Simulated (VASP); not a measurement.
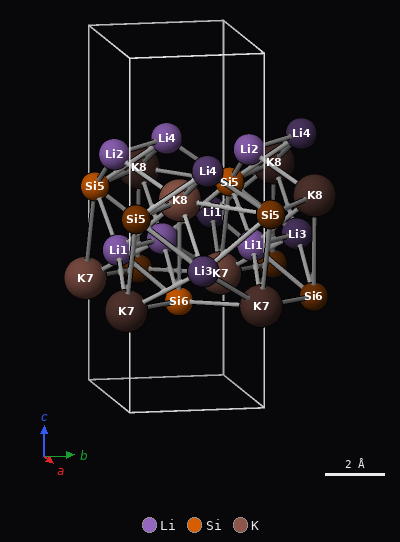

The structure (ball-and-stick view of the cell of the calculation, with the vacuum cut short, seen slightly off an axis; neighbours outside the cell are drawn fainter; atoms are numbered from 1 in the order of the input). An atom can appear more than once, as a periodic image.

**Single-point calculation, with input and output: KLi₂Si**

The run: single-point calculation of KLi₂Si (slab, 8 atoms in the cell). Method and program: Kohn-Sham DFT of a periodic cell, PBE, VASP PAW PBE potentials, recommended, no spin polarisation (VASP 6.6.1).

The run did not end well.

### INCAR
```
SYSTEM = KLi2Si
ALGO = Fast
EDIFF = 1E-6
ENCUT = 520
GGA = PE
ISIF = 2
ISMEAR = 0
LASPH = .TRUE.
LCHARG = .FALSE.
LREAL = .FALSE.
LWAVE = .FALSE.
NBANDS = 29
NELM = 100
PREC = Accurate
SIGMA = 0.1
```

### KPOINTS
```
k-points
0
G
  3 3 1
  0 0 0
```

### POSCAR
```
KLi2Si
1.0
    6.1488550000      0.0000000000      0.0000000000
    0.1881080000      4.6743830000      0.0000000000
    0.0000000000      0.0000000000     15.7920560000
Li Si K
4 2 2
Direct
    0.6223683455      0.0285755361      0.1484452056
    0.6219130038      1.0010213113      0.3594959390
    0.3594854639      0.4364939715      0.1504807860
    0.3999026908      0.4558569548      0.3736961799
    0.3524889221      0.9390548442      0.2699034882
    0.7096584562      0.4540851702      0.0376798309
    0.1060001278      0.9430943078      0.0508563293
    0.9306975526      0.3933150108      0.2765854554
```

Run on 1 thread of Intel Xeon (Granite Rapids), 176 GiB of memory available, shared host.

Command:
```bash
cat potpaw_PBE.64/Li_sv/POTCAR potpaw_PBE.64/Si/POTCAR potpaw_PBE.64/K_sv/POTCAR > POTCAR
mpirun -np 1 vasp_std > vasp.out
```

### OSZICAR
```
N       E                     dE             d eps       ncg     rms          rms(c)
DAV:   1     0.235998738253E+03    0.23600E+03   -0.15278E+04   314   0.106E+03
DAV:   2     0.134078995117E+02   -0.22259E+03   -0.21684E+03   350   0.278E+02
DAV:   3    -0.127216104786E+02   -0.26130E+02   -0.25949E+02   452   0.698E+01
DAV:   4    -0.194596894634E+02   -0.67381E+01   -0.66298E+01   580   0.334E+01
DAV:   5    -0.203823155650E+02   -0.92263E+00   -0.92233E+00   428   0.116E+01    0.643E+00
RMM:   6    -0.174915600023E+02    0.28908E+01   -0.30400E+00   398   0.659E+00    0.440E+00
RMM:   7    -0.170315728315E+02    0.45999E+00   -0.19295E+00   456   0.496E+00    0.287E+00
RMM:   8    -0.169910344869E+02    0.40538E-01   -0.36758E-01   513   0.245E+00    0.168E+00
RMM:   9    -0.169870776975E+02    0.39568E-02   -0.20916E-01   501   0.162E+00    0.757E-01
RMM:  10    -0.169306589995E+02    0.56419E-01   -0.79222E-02   530   0.107E+00    0.406E-01
[... 80 further cycles ...]
RMM:  91    -0.169425708588E+02   -0.24236E-05   -0.25386E-05   407   0.272E-02    0.198E-02
RMM:  92    -0.169425726845E+02   -0.18257E-05   -0.23403E-05   357   0.264E-02    0.198E-02
RMM:  93    -0.169425745134E+02   -0.18289E-05   -0.23432E-05   370   0.259E-02    0.198E-02
RMM:  94    -0.169425762025E+02   -0.16891E-05   -0.22144E-05   357   0.253E-02    0.200E-02
RMM:  95    -0.169425777597E+02   -0.15571E-05   -0.20784E-05   364   0.248E-02    0.201E-02
RMM:  96    -0.169425790586E+02   -0.12990E-05   -0.19508E-05   402   0.245E-02    0.188E-02
RMM:  97    -0.169425804715E+02   -0.14129E-05   -0.18835E-05   374   0.239E-02    0.188E-02
RMM:  98    -0.169425818194E+02   -0.13479E-05   -0.17907E-05   365   0.234E-02    0.193E-02
RMM:  99    -0.169425831550E+02   -0.13356E-05   -0.17422E-05   362   0.229E-02    0.195E-02
RMM: 100    -0.169425843507E+02   -0.11956E-05   -0.16065E-05   346   0.225E-02
   1 F= -.16942584E+02 E0= -.16912421E+02  d E =-.603271E-01
```

### Parts of OUTCAR
```
SYSTEM = KLi2Si
   EDIFF = 1E-6
   ENCUT = 520
   GGA = PE
   ISIF = 2
   ISMEAR = 0
   LASPH = .TRUE.
   LREAL = .FALSE.
   NELM = 100
   PREC = Accurate

 ion  position               nearest neighbor table
   1  0.622  0.029  0.148-   3 2.45   5 2.58   6 2.72
   2  0.622  0.001  0.359-   5 2.21   4 2.49   8 2.99
   3  0.359  0.436  0.150-   1 2.45   6 2.80   7 3.20
   4  0.400  0.456  0.374-   2 2.49   5 2.80
   5  0.352  0.939  0.270-   2 2.21   1 2.58   4 2.80   8 3.29
   6  0.710  0.454  0.038-   1 2.72   3 2.80   7 3.35   7 3.42
   7  0.106  0.943  0.051-   3 3.20   6 3.35   6 3.42
   8  0.931  0.393  0.277-   2 2.99   5 3.29

  LATTYP: Found a simple monoclinic cell.
 ALAT       =     4.6781664197
 B/A-ratio  =     3.3756935054
 C/A-ratio  =     1.3143728650
 COS(beta)  =    -0.0402097709

  Lattice vectors:

 A1 = (   0.1881080000,   4.6743830000,   0.0000000000)
 A2 = (   0.0000000000,   0.0000000000, -15.7920560000)
 A3 = (  -6.1488550000,   0.0000000000,   0.0000000000)

Analysis of symmetry for initial positions (statically):
=====================================================================
 Subroutine PRICEL returns:
 Original cell was already a primitive cell.

 Routine SETGRP: Setting up the symmetry group for a
 simple monoclinic supercell.

 Subroutine GETGRP returns: Found  1 space group operations
 (whereof  1 operations were pure point group operations)
 out of a pool of  4 trial point group operations.

The static configuration has the point symmetry C_1 .

Analysis of symmetry for dynamics (positions and initial velocities):
=====================================================================
 Subroutine PRICEL returns:
 Original cell was already a primitive cell.

 Routine SETGRP: Setting up the symmetry group for a
 simple monoclinic supercell.

 Subroutine GETGRP returns: Found  1 space group operations
 (whereof  1 operations were pure point group operations)
 out of a pool of  4 trial point group operations.

The dynamic configuration has the point symmetry C_1 .

 Subroutine INISYM returns: Found  1 space group operations
 (whereof  1 operations are pure point group operations),
 and found     1 'primitive' translations

----------------------------------------------------------------------------------------

                                     Primitive cell

  volume of cell :     453.8969

  direct lattice vectors                    reciprocal lattice vectors
     6.148855000  0.000000000  0.000000000     0.162631905 -0.006544685  0.000000000
     0.188108000  4.674383000  0.000000000     0.000000000  0.213931978  0.000000000
     0.000000000  0.000000000 15.792056000     0.000000000  0.000000000  0.063322977

  length of vectors
     6.148855000  4.678166420 15.792056000     0.162763538  0.213931978  0.063322977

  position of ions in fractional coordinates (direct lattice)
     0.622368345  0.028575536  0.148445206
     0.621913004  0.001021311  0.359495939
     0.359485464  0.436493971  0.150480786
     0.399902691  0.455856955  0.373696180
     0.352488922  0.939054844  0.269903488
     0.709658456  0.454085170  0.037679831
     0.106000128  0.943094308  0.050856329
     0.930697553  0.393315011  0.276585455

  ion indices of the primitive-cell ions
   primitive index   ion index
                 1           1
                 2           2
                 3           3
                 4           4
                 5           5
                 6           6
                 7           7
                 8           8

----------------------------------------------------------------------------------------

 KPOINTS: k-points

Automatic generation of k-mesh.
 Grid dimensions read from file:
 generate k-points for:    3    3    1

 Generating k-lattice:

  Cartesian coordinates                     Fractional coordinates (reciprocal lattice)
     0.054210635 -0.002181562  0.000000000     0.333333333  0.000000000  0.000000000
     0.000000000  0.071310659  0.000000000     0.000000000  0.333333333  0.000000000
     0.000000000  0.000000000  0.063322977     0.000000000  0.000000000  1.000000000

  Length of vectors
     0.054254513  0.071310659  0.063322977

  Shift w.r.t. Gamma in fractional coordinates (k-lattice)
     0.000000000  0.000000000  0.000000000

 Subroutine IBZKPT returns following result:
 ===========================================

 Found      5 irreducible k-points:

 Following reciprocal coordinates:
            Coordinates               Weight
  0.000000  0.000000  0.000000      1.000000
  0.333333  0.000000  0.000000      2.000000
  0.000000  0.333333  0.000000      2.000000
  0.333333  0.333333  0.000000      2.000000
 -0.333333  0.333333  0.000000      2.000000
   k-points           NKPTS =      5   k-points in BZ     NKDIM =      5   number of bands    NBANDS=     29
   number of dos      NEDOS =    301   number of ions     NIONS =      8
   total plane-waves  NPLWV = 207360
   dimension x,y,z NGX =    48 NGY =   36 NGZ =  120
   dimension x,y,z NGXF=    96 NGYF=   72 NGZF=  240
   ions per type =               4   2   2
   NGX,Y,Z   is equivalent  to a cutoff of  12.98, 12.79, 12.63 a.u.
   NGXF,Y,Z  is equivalent  to a cutoff of  25.96, 25.59, 25.27 a.u.
 SYSTEM =  KLi2Si
   PREC   = accura    normal or accurate (medium, high low for compatibility)
   ISTART =      0    job   : 0-new  1-cont  2-samecut
   ICHARG =      2    charge: 1-file 2-atom 10-const
   ISPIN  =      1    spin polarized calculation?
   LNONCOLLINEAR =      F non collinear calculations
   LSORBIT =      F    spin-orbit coupling
   LASPH  =      T    aspherical Exc in radial PAW
   ENCUT  =  520.0 eV  38.22 Ry    6.18 a.u.  11.43  8.70 29.36*2*pi/ulx,y,z
   NELM   =    100;   NELMIN=  2; NELMDL= -5     # of ELM steps
   EDIFF  = 0.1E-05   stopping-criterion for ELM
   LREAL  =      F    real-space projection
   EDIFFG = 0.1E-04   stopping-criterion for IOM
   NSW    =      0    number of steps for IOM
   IBRION =     -1    ionic relax: 0-MD 1-quasi-New 2-CG
   NFREE  =      0    steps in history (QN), initial steepest desc. (CG)
   ISIF   =      2    stress and relaxation
   ISYM   =      2    0-nonsym 1-usesym 2-fastsym
   POTIM  = 0.5000    time-step for ionic-motion
   TEBEG  =    0.0;   TEEND  =   0.0 temperature during run
   PSTRESS=    0.0 pullay stress
   NELECT =      38.0000    total number of electrons
   NUPDOWN=      -1.0000    fix difference up-down
   EMIN   =  10.00;   EMAX   =-10.00  energy-range for DOS
   EFERMI =   0.00;   METHOD = LEGACY
   ISMEAR =     0;   SIGMA  =   0.10  broadening in eV -4-tet -1-fermi 0-gaus
   EFERMI_NEDOS =   21; number of points for ismear=-14 and -15
   IALGO  =     68    algorithm
   IMIX   =      4    mixing-type and parameters
     AMIX     =   0.40;   BMIX     =  1.00
     AMIX_MAG =   1.60;   BMIX_MAG =  1.00
  volume/ion in A,a.u.               =      56.74       382.88
  Fermi-wavevector in a.u.,A,eV,Ry     =   0.716171  1.353368  6.978448  0.512901
  Thomas-Fermi vector in A             =   1.804523
   LORBIT       =      0    0 simple, 1 ext, 2 COOP (PROOUT), +10 PAW based schemes
   GGA     = PE    functional components
   LHFCALC =     F    Hartree Fock is set to
   AEXX    =    0.0000 exact exchange contribution
   IVDW    =     0    specifies the selected vdW correction
   LEPSILON=     F    determine dielectric tensor
   LRPA    =     F    only Hartree local field effects (RPA)
 non-spin polarized calculation
 RMM-DIIS sequential band-by-band and
 Gauss-broadening in eV      SIGMA  =   0.10
  energy-cutoff  :      520.00
  volume of cell :      453.90
 maximum number of plane-waves:     12234
 NGX is ok and might be reduce to    48
   NGX = 23   NGY = 17   NGZ = 59

 number of electron      37.9999996 magnetization

 Free energy of the ion-electron system (eV)
  ---------------------------------------------------
  ext. energy  EPLUGINS =         0.00000000
  ---------------------------------------------------
  free energy    TOTEN  =       -16.94258435 eV

  energy without entropy =      -16.88225721  energy(sigma->0) =      -16.91242078

 E-fermi :  -1.1557     XC(G=0):  -4.3420     alpha+bet : -3.4829

 val. band max:       -1.1980045131   @ k =   0.0000   0.0000   0.0000
 cond. band min:      -1.1252672687   @ k =   0.3333   0.3333   0.0000
 fundamental gap:      0.0727372444
 Fermi energy:        -1.1557310081

 k-point     1 :       0.0000    0.0000    0.0000
  band No.  band energies     occupation
      1     -48.2809      2.00000
      2     -48.1915      2.00000
      3     -47.7560      2.00000
      4     -47.1830      2.00000
      5     -32.3491      2.00000
      6     -31.9228      2.00000
      7     -15.9434      2.00000
      8     -15.8654      2.00000
      9     -15.7933      2.00000
     10     -15.4633      2.00000
     11     -15.4232      2.00000
     12     -15.4037      2.00000
     13      -7.7592      2.00000
     14      -7.2885      2.00000
     15      -2.6292      2.00000
     16      -1.9381      2.00000
     17      -1.6897      2.00000
     18      -1.2428      1.78174
     19      -1.1980      1.45005
     20      -0.9257      0.00114
     21      -0.2025      0.00000
     22       0.0275      0.00000
     23       0.5742      0.00000
     24       1.1067      0.00000
     25       1.4233      0.00000
     26       1.7567      0.00000
     27       2.0177      0.00000
     28       2.2926      0.00000
     29       2.3884      0.00000

 k-point     2 :       0.3333    0.0000    0.0000
  band No.  band energies     occupation
      1     -48.2809      2.00000
      2     -48.1915      2.00000
      3     -47.7560      2.00000
      4     -47.1830      2.00000
      5     -32.3491      2.00000
      6     -31.9228      2.00000
      7     -15.9440      2.00000
      8     -15.8663      2.00000
      9     -15.7948      2.00000
     10     -15.4633      2.00000
     11     -15.4230      2.00000
     12     -15.4064      2.00000
     13      -7.6696      2.00000
     14      -7.2485      2.00000
     15      -2.9131      2.00000
     16      -2.6400      2.00000
     17      -1.8180      2.00000
     18      -1.2541      1.83581
     19      -1.2179      1.62050
     20      -0.7802      0.00000
     21      -0.2915      0.00000
     22       0.6304      0.00000
     23       1.1665      0.00000
     24       1.5213      0.00000
     25       1.6239      0.00000
     26       1.9962      0.00000
     27       2.2286      0.00000
     28       2.5393      0.00000
     29       2.7072      0.00000

 k-point     3 :       0.0000    0.3333    0.0000
  band No.  band energies     occupation
      1     -48.2799      2.00000
      2     -48.1925      2.00000
      3     -47.7560      2.00000
      4     -47.1830      2.00000
      5     -32.3480      2.00000
      6     -31.9217      2.00000
      7     -15.9419      2.00000
      8     -15.8828      2.00000
      9     -15.8039      2.00000
     10     -15.4639      2.00000
     11     -15.4557      2.00000
     12     -15.3985      2.00000
     13      -7.4986      2.00000
     14      -7.1021      2.00000
     15      -2.9240      2.00000
     16      -2.4911      2.00000
     17      -1.7052      2.00000
     18      -1.6575      2.00000
     19      -1.2013      1.48107
     20      -1.0639      0.19382
     21      -0.6008      0.00000
     22       0.3383      0.00000
     23       0.5984      0.00000
     24       1.0382      0.00000
     25       1.4341      0.00000
     26       1.9892      0.00000
     27       2.1849      0.00000
     28       2.4428      0.00000
     29       3.0185      0.00000

 k-point     4 :       0.3333    0.3333    0.0000
  band No.  band energies     occupation
      1     -48.2799      2.00000
      2     -48.1925      2.00000
      3     -47.7560      2.00000
      4     -47.1830      2.00000
      5     -32.3480      2.00000
      6     -31.9217      2.00000
      7     -15.9425      2.00000
      8     -15.8828      2.00000
      9     -15.8049      2.00000
     10     -15.4637      2.00000
     11     -15.4553      2.00000
     12     -15.4003      2.00000
     13      -7.4801      2.00000
     14      -7.0967      2.00000
     15      -2.7494      2.00000
     16      -2.4365      2.00000
     17      -2.1563      2.00000
     18      -1.6043      2.00000
     19      -1.3203      1.98003
     20      -1.1253      0.66660
     21      -0.6742      0.00000
     22       0.5210      0.00000
     23       0.9051      0.00000
     24       1.2997      0.00000
     25       1.4995      0.00000
     26       1.9529      0.00000
     27       2.3065      0.00000
     28       2.5000      0.00000
     29       2.6430      0.00000

 k-point     5 :      -0.3333    0.3333    0.0000
  band No.  band energies     occupation
      1     -48.2799      2.00000
      2     -48.1925      2.00000
      3     -47.7560      2.00000
      4     -47.1830      2.00000
      5     -32.3480      2.00000
      6     -31.9217      2.00000
      7     -15.9424      2.00000
      8     -15.8827      2.00000
      9     -15.8055      2.00000
     10     -15.4637      2.00000
     11     -15.4554      2.00000
     12     -15.4005      2.00000
     13      -7.4657      2.00000
     14      -7.0953      2.00000
     15      -2.7362      2.00000
     16      -2.4498      2.00000
     17      -2.2499      2.00000
     18      -1.5708      2.00000
     19      -1.4120      1.99971
     20      -1.1193      0.60599
     21      -0.5933      0.00000
     22       0.5622      0.00000
     23       0.7403      0.00000
     24       1.3428      0.00000
     25       1.7026      0.00000
     26       1.9403      0.00000
     27       2.2120      0.00000
     28       2.5104      0.00000
     29       2.6877      0.00000

------------------------ aborting loop EDIFF was not reached (unconverged)  ----------------------------

  FORCE on cell =-STRESS in cart. coord.  units (eV):
  Direction    XX          YY          ZZ          XY          YZ          ZX
  --------------------------------------------------------------------------------------
  -------------------------------------------------------------------------------------
  Total        2.3236236     -0.1631488     -1.3124203     -0.9330258      0.1977715      0.5031401
  in kB        8.2019883     -0.5758871     -4.6326161     -3.2934191      0.6980992      1.7759974
  external PRESSURE =       0.9978284 kB  Pullay stress =       0.0000000 kB

 VOLUME and BASIS-vectors are now :
 -----------------------------------------------------------------------------
  energy-cutoff  :      520.00
  volume of cell :      453.90
      direct lattice vectors                 reciprocal lattice vectors
     6.148855000  0.000000000  0.000000000     0.162631905 -0.006544685  0.000000000
     0.188108000  4.674383000  0.000000000     0.000000000  0.213931978  0.000000000
     0.000000000  0.000000000 15.792056000     0.000000000  0.000000000  0.063322977

 POSITION                                       TOTAL-FORCE (eV/Angst)
 -----------------------------------------------------------------------------------
      3.83223      0.13357      2.34425         0.097958     -0.651119     -0.326471
      3.82424      0.00477      5.67718         0.936100     -0.519261      0.789617
      2.29253      2.04034      2.37640         0.313587      0.430027      0.535398
      2.54469      2.13085      5.90143        -0.485866      0.443502     -0.578470
      2.34405      4.38950      4.26233        -0.659101     -0.225011     -0.389734
      4.44900      2.12257      0.59504        -0.384263      0.165343      0.794599
      0.82918      4.40838      0.80313         0.187809     -0.094324     -0.567145
      5.79671      1.83851      4.36785        -0.006224      0.450842     -0.257794
 -----------------------------------------------------------------------------------
    total drift:                               -0.000702     -0.000086      0.002480

  FREE ENERGIE OF THE ION-ELECTRON SYSTEM (eV)
  ---------------------------------------------------
  free  energy   TOTEN  =       -16.9425843507 eV

  energy  without entropy=      -16.8822572067  energy(sigma->0) =      -16.91242078
```

### CONTCAR
```
KLi2Si
   1.00000000000000
     6.1488550000000002    0.0000000000000000    0.0000000000000000
     0.1881080000000000    4.6743829999999997    0.0000000000000000
     0.0000000000000000    0.0000000000000000   15.7920560000000005
  Li              Si              K
     4     2     2
Direct
     0.6223683455000000    0.0285755361000000    0.1484452055999981
     0.6219130038000031    0.0010213113000006    0.3594959389999985
     0.3594854639000005    0.4364939714999991    0.1504807860000028
     0.3999026907999976    0.4558569547999980    0.3736961799000014
     0.3524889221000009    0.9390548442000011    0.2699034882000007
     0.7096584562000032    0.4540851702000026    0.0376798308999966
     0.1060001278000016    0.9430943078000027    0.0508563292999966
     0.9306975526000016    0.3933150108000021    0.2765854554000029

  0.00000000E+00  0.00000000E+00  0.00000000E+00
  0.00000000E+00  0.00000000E+00  0.00000000E+00
  0.00000000E+00  0.00000000E+00  0.00000000E+00
  0.00000000E+00  0.00000000E+00  0.00000000E+00
  0.00000000E+00  0.00000000E+00  0.00000000E+00
  0.00000000E+00  0.00000000E+00  0.00000000E+00
  0.00000000E+00  0.00000000E+00  0.00000000E+00
  0.00000000E+00  0.00000000E+00  0.00000000E+00
```

### Outcome

| quantity | value |
| --- | --- |
| outcome | not converged |
| electrons treated | 38 |
| free energy | −16.9426 eV |
| gap on the k-point mesh | 0.07 eV |
| largest force (length of the vector) | 1.330 eV/Å |
| wall time | 10 min |
| peak memory | 0.51 GiB |

### What went wrong

The run did not converge. Its last values are not results.
